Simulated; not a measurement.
C4H10BFO: several calculations on one system

Part 1: Relaxation

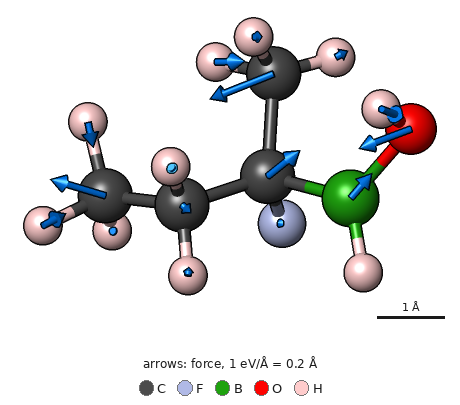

Starting geometry of C4H10BFO with the computed forces as blue arrows. Style: ball-and-stick. Shown at a tilt.

The run was meant to prepare an end point of a later path (torsion) calculation, from a guessed geometry; whether the relaxed structure still is that end point isn't judged here.

The calculation used RHF/def2-SVP.

Input
```yaml
crystal:
  periodic: [false, false, false]
  atoms:
    - { symbol: C, position_ang: [-2.0319, 0.1301, -0.5843] }
    - { symbol: C, position_ang: [-0.9869, 0.2019, 0.47] }
    - { symbol: C, position_ang: [0.2755, -0.5313, 0.033] }
    - { symbol: C, position_ang: [1.0516, 0.1481, -1.1679] }
    - { symbol: F, position_ang: [0.0059, -1.8503, -0.3005] }
    - { symbol: B, position_ang: [1.3202, -0.5591, 1.2946] }
    - { symbol: O, position_ang: [2.6671, 0.0527, 1.2326] }
    - { symbol: H, position_ang: [-1.7526, 0.802, -1.4833] }
    - { symbol: H, position_ang: [-3.0096, 0.6227, -0.1334] }
    - { symbol: H, position_ang: [-2.2875, -0.8659, -0.8934] }
    - { symbol: H, position_ang: [-0.7645, 1.2657, 0.7396] }
    - { symbol: H, position_ang: [-1.3771, -0.2647, 1.4046] }
    - { symbol: H, position_ang: [0.2862, 0.075, -2.0803] }
    - { symbol: H, position_ang: [1.1442, 1.2258, -0.948] }
    - { symbol: H, position_ang: [1.9403, -0.3776, -1.3988] }
    - { symbol: H, position_ang: [0.9946, -1.0815, 2.3112] }
    - { symbol: H, position_ang: [2.5054, 1.006, 1.5445] }
basis:
  gaussian: { orbitals: def2-SVP }
hamiltonian:
  xc: hf
relax:
  f_tol: 0.015
  max_steps: 40
output:
  orbitals: {}
```

Run as
```bash
dft run input.yaml --threads 2 --pin off --max-ram 3072MiB --backend cpu --events-out ev --progress --plain --runs-dir out
```

**Is this structure relaxed? If not, where do the atoms go?**

It isn't relaxed: the largest force vector, on C4, is 5.43 eV/Å. The final displacements follow the starting forces only in part (cosine between the two patterns 0.34). The energy falls by 1.817 eV in 22 accepted moves (23 points after the start). The largest force component goes from 5.3 to 0.0022 eV/Å. The line search rejected the trial step at point 10 of the run, counted from 0. The largest move after the best rigid fit is that of O7, 1.02 Å. Largest moves by element: O 1.02 Å, H 0.88 Å, C 0.18 Å, B 0.14 Å, F 0.11 Å. Near-neighbour distances that change, for instance: B6–O7 1.481 → 1.344 Å, C4–H13 1.193 → 1.090 Å, C1–H9 1.184 → 1.091 Å, O7–H17 1.016 → 0.944 Å. Bond angles that change, for instance: B6–O7–H17 103.3° → 115.1°, H14–C4–H15 117.3° → 108.2°, C3–C4–H13 103.8° → 111.0°. Among other motions, groups turn about B6–O7 by about 90°, C3–B6 by about 55°. Cost: 68 s on 2 threads of Arm Neoverse V2, on a shared host, peak memory 0.41 GiB.

Part 2: Relaxation

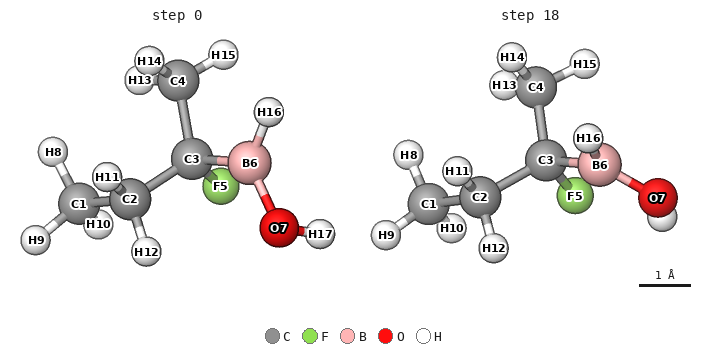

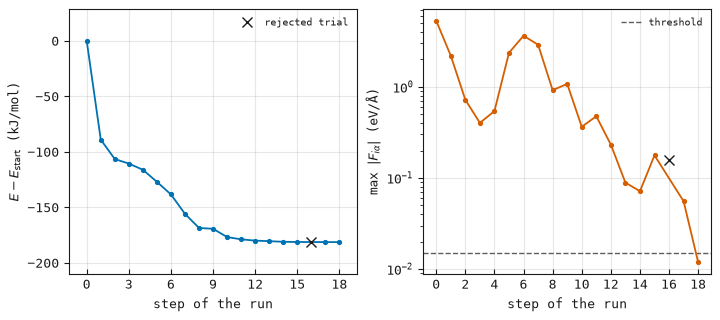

First and last geometry of a relaxation of C4H10BFO, with the history of the run. A ball-and-stick model, seen at a tilt.

The run was meant to prepare an end point of a later path (torsion) calculation, from a guessed geometry; whether the relaxed structure still is that end point isn't judged here.

Method: RHF/def2-SVP.

Input file:
```yaml
crystal:
  periodic: [false, false, false]
  atoms:
    - { symbol: C, position_ang: [-2.0319, 0.1301, -0.5843] }
    - { symbol: C, position_ang: [-0.9869, 0.2019, 0.47] }
    - { symbol: C, position_ang: [0.2755, -0.5313, 0.033] }
    - { symbol: C, position_ang: [1.0516, 0.1481, -1.1679] }
    - { symbol: F, position_ang: [0.0059, -1.8503, -0.3005] }
    - { symbol: B, position_ang: [1.3202, -0.5591, 1.2946] }
    - { symbol: O, position_ang: [0.99463, -1.19808, 2.58997] }
    - { symbol: H, position_ang: [-1.7526, 0.802, -1.4833] }
    - { symbol: H, position_ang: [-3.0096, 0.6227, -0.1334] }
    - { symbol: H, position_ang: [-2.2875, -0.8659, -0.8934] }
    - { symbol: H, position_ang: [-0.7645, 1.2657, 0.7396] }
    - { symbol: H, position_ang: [-1.3771, -0.2647, 1.4046] }
    - { symbol: H, position_ang: [0.2862, 0.075, -2.0803] }
    - { symbol: H, position_ang: [1.1442, 1.2258, -0.948] }
    - { symbol: H, position_ang: [1.9403, -0.3776, -1.3988] }
    - { symbol: H, position_ang: [2.39078, -0.05652, 1.17765] }
    - { symbol: H, position_ang: [1.31052, -2.15548, 2.46428] }
basis:
  gaussian: { orbitals: def2-SVP }
hamiltonian:
  xc: hf
relax:
  f_tol: 0.015
  max_steps: 40
```

Run as
```bash
dft run input.yaml --threads 2 --pin off --max-ram 3072MiB --backend cpu --events-out ev --progress --plain --runs-dir out
```

### Did the run converge, and what did it change?

It converged. After 17 accepted moves (18 points after the start) the energy has fallen by 181.2 kJ/mol. The largest force component goes from 5.3 to 0.012 eV/Å. The line search rejected the trial step at point 16 of the run, counted from 0. The atom that moves furthest after the best rigid fit is H16 (1.11 Å). Largest moves by element: H 1.11 Å, O 0.90 Å, F 0.29 Å, B 0.19 Å, C 0.17 Å. Among the contacts that change: B6–O7 1.481 → 1.335 Å, C4–H13 1.193 → 1.090 Å, C1–H9 1.184 → 1.091 Å, O7–H17 1.016 → 0.948 Å. Bond angles that change, for instance: B6–O7–H17 103.3° → 112.6°, H14–C4–H15 117.3° → 108.1°, C3–C4–H13 103.8° → 111.3°. Among other motions, groups turn about B6–O7 by about 90°, C3–B6 by about 60°.

Part 3: Path

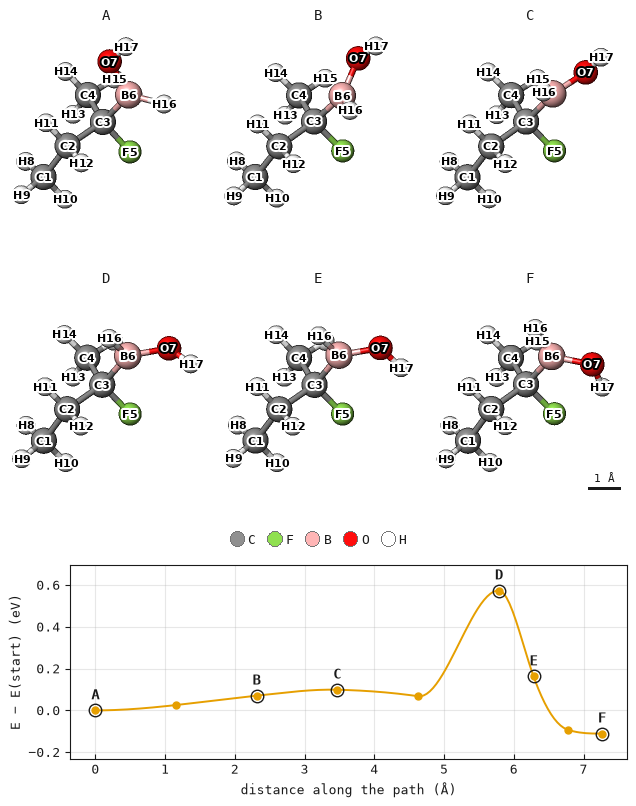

NEB run on C4H10BFO. Images are numbered from 0 (start) to 8 (end). Frames A to F are images 0, 2, 3, 5, 6, 8. A ball-and-stick model, seen from a free direction.

Method: RHF/def2-SVP. Settings: 7 movable images; climbing image; force threshold 0.05 eV/Å; iteration limit 60; starting path by image-dependent pair potential.

> Describe the mechanism and the energy profile.

The path has more than one stage, and so few images may leave a stage unresolved. No bond forms or breaks between the ends. Bond angles that change up to the highest image, for instance: B6–O7–H17 115.1° → 124.1°, C4–C3–B6 111.5° → 108.9°. Forward barrier 0.57 eV, backward barrier 0.68 eV, with image 5 at the top; the reaction energy is −0.11 eV. The profile has 2 maxima (images 3, 5) with a dip at image 4 (+0.07 eV), so the process runs in steps. The band converged in 31 iterations. The largest component of the band force went from 1.8 to 0.049 eV/Å. The climbing image converged on the top of the path. Its vibrational analysis gives one imaginary mode (776i cm⁻¹), as a transition state must have.
